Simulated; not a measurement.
# Single-point calculation, with input and output: Lu5N

- system: Lu5N (slab, 6 atoms in the cell)
- method: DFT, r2SCAN, plane waves, PAW

The run did not end well.

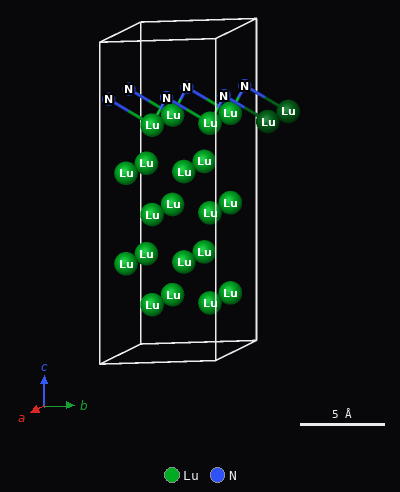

The structure as given in the input (ball-and-stick view of the 2 × 2 repeat of the cell, with the vacuum cut short, seen slightly off an axis; neighbours outside the cell are drawn fainter).

**Input**
```yaml
crystal:
  lattice:
    - [3.506686488, 0.0, 0.0]
    - [-1.753343244, 3.0368795817, 0.0]
    - [0.0, 0.0, 29.923246382]
  atoms:
    - { symbol: Lu, position: [0.3333333333, 0.6666666667, 0.284060088] }
    - { symbol: Lu, position: [0.6666666667, 0.3333333333, 0.3753206271] }
    - { symbol: Lu, position: [0.3333333333, 0.6666666667, 0.4672684776] }
    - { symbol: Lu, position: [0.6666666667, 0.3333333333, 0.5590722394] }
    - { symbol: Lu, position: [0.3333333333, 0.6666666667, 0.6489515798] }
    - { symbol: "N", position: [0.3333333333, 0.9166666667, 0.7041327764] }
basis:
  ecutwfc: 420
kpoints:
  mp_grid: { grid: [9, 9, 1] }
hamiltonian:
  xc: r2scan
scf:
  occupations: { method: gaussian, width: 0.1 }
  algorithm: direct_min
output:
  forces: true
  eigenvalues: true
efield:
  axis: 3
  dipole_correction: true
  ramp_width: 0.04
accuracy: low
```

Run on 4 threads of Arm Neoverse V2, 24 GiB of memory available, shared host.

Launch command:
```bash
dft run input.yaml --threads 4 --pin off --max-ram 10240MiB --backend cpu --events-out ev --progress --plain --runs-dir out
```

**The program's output**
```
Warning: basis.ecutwfc = 420 eV is below the records' recommended 500 eV, and the density's cutoff is lower with it unless basis.ecutrho_ratio is high enough to keep the records' density cutoff: compare with a run at a higher cutoff
settings of this run that can trade accuracy for cost: accuracy: low. Do not mix this run's numbers with those of runs without the same settings; the input reference describes each key
Engine: dft, aarch64-unknown-linux-gnu
Pseudopotentials: kind: paw
Pseudopotential: Lu, paw, valence charge 25, recommended cutoff 500 eV (meta_gga), Lu.paw
Pseudopotential: N, paw, valence charge 5, recommended cutoff 500 eV (meta_gga), N.paw
Functional definition: r2SCAN
  parameter k0 = 0.174
  parameter k1 = 0.065
  parameter a1 = 4.9479
  exchange = r2scan_x(k0 = k0, k1 = k1, a1 = a1)
  correlation = r2scan_c
Crystal: 6 atoms, lattice volume = 318.664 Å³
Basis set: ecut = 420 eV, 6191 PW (Γ), exchange–correlation on 72×72×648 points (27 copies of the dense FFT grid, shifted against one another)
Bands: 78, of which v1, the nominal top of the filled ones, is band 65 counted from 1 (64 counted from 0)
Symmetry: 1 space group operations
Space group: P1 (ITA 1), of the structure as read, at distance tolerance 6.8e-5 Å
k-points: 41 of 81 (time reversal used)
Non-local potential: Lu, projectors of the file, l = 0: 3, l = 1: 2, l = 2: 2, l = 3: 3
Non-local potential: N, projectors of the file, l = 0: 2, l = 1: 2, l = 2: 1
PAW form: soft (Blöchl's): semilocal exchange-correlation on the pseudo side does not see the compensation charge
PAW frozen core: Lu, regenerated for the run's functional (the file was generated under x = pbe(κ = 0.804, μ = 0.2195149727645171), c = pbe(β = 0.06672455060314922))
PAW frozen core: N, regenerated for the run's functional (the file was generated under x = pbe(κ = 0.804, μ = 0.2195149727645171), c = pbe(β = 0.06672455060314922))
PAW one-centre angular grid: Lu, 974 points (default); XC on 160 Gauss nodes
PAW one-centre angular grid: N, 302 points (default); XC on 160 Gauss nodes
Initial density: superposition of atomic densities (neutral atoms: chi_scale 0, normalization atom), corrected by the library's trained network
Initial wavefunctions: pseudopotential atomic-orbital guess
Functional: x = r2scan, c = r2scan; τ floored in thin density (d = 2e-4 eV/Å³)
SCF iter   1: F=—  HF=-74099.491171 eV  |F-HF|=—  |Δ(HF+E_count)|=         —  Δρ=3.17e-2  dr2=5.48e1  dr2_τ=2.27e-1  ethr=1.77e-3  p=-0.317 e·Å  D=-1.80e-1 V/Å  ΔV_dip=5.38 eV  dr2_dipole=3.87e1  V_vac-E_F(+/−)=8.64/3.25 eV  ⟨swp⟩=6.3  Hψ=13411  notcnv=0
efield: sawtooth ramp at fractional position 0.9741 (placed from the atoms, in the widest stretch of the axis that holds none; the zero of the levels goes with the place), width 0.0400; the density the first Hamiltonian is built on has a dipole p = -0.317 e·Å; the dipole correction subtracts the counter field D = -1.80e-1 V/Å, which shifts the + side's vacuum level by +5.38 eV against the − side's; the planar-averaged density in the ramp window peaks in size at 2.5e-5 e/Å³
preconditioner: auto → LDOS  [metal: Δε(μ)=0.027 eV  Ē_g=12.606 eV  σ=0.100 eV  W_gap=0.15  n_scr=88 (ndim 8)  ℏωp=22.8 eV  f_vac=0.485  D(μ)=8.99/eV (n_scr^D=74)  β→1.0]
SCF iter   2: F=—  HF=-74100.865994 eV  |F-HF|=—  |Δ(HF+E_count)|=    1.37e0  Δρ=3.61e-2  dr2=5.24e1  dr2_τ=2.08e-1  ethr=1.77e-3  p=-0.290 e·Å  D=-1.65e-1 V/Å  ΔV_dip=4.93 eV  dr2_dipole=6.11e0  V_vac-E_F(+/−)=8.55/3.61 eV  ⟨swp⟩=6.5  Hψ=11624  notcnv=0  defer=23
SCF iter   3: F=—  HF=-74099.153248 eV  |F-HF|=—  |Δ(HF+E_count)|=    1.71e0  Δρ=6.58e-3  dr2=2.19e0  dr2_τ=1.12e-2  ethr=1.77e-3  p=-0.276 e·Å  D=-1.57e-1 V/Å  ΔV_dip=4.69 eV  dr2_dipole=7.03e-3  V_vac-E_F(+/−)=8.27/3.58 eV  ⟨swp⟩=6.6  Hψ=7626  notcnv=0  defer=80
```

**Outcome**

| quantity | value |
| --- | --- |
| outcome | stopped at the time limit |
| wall time | 3.8 min (CPU time 15 min) |
| peak memory | 2.4 GiB |

**What went wrong**

Settings chosen away from the usual ones: accuracy set to low; scf.algorithm set to direct_min; hamiltonian.xc set to r2scan (from pbe). The run was cut off by its time limit, so the output is incomplete. Warnings of the run: the cutoff is below the recommended one. The input asks for low accuracy.
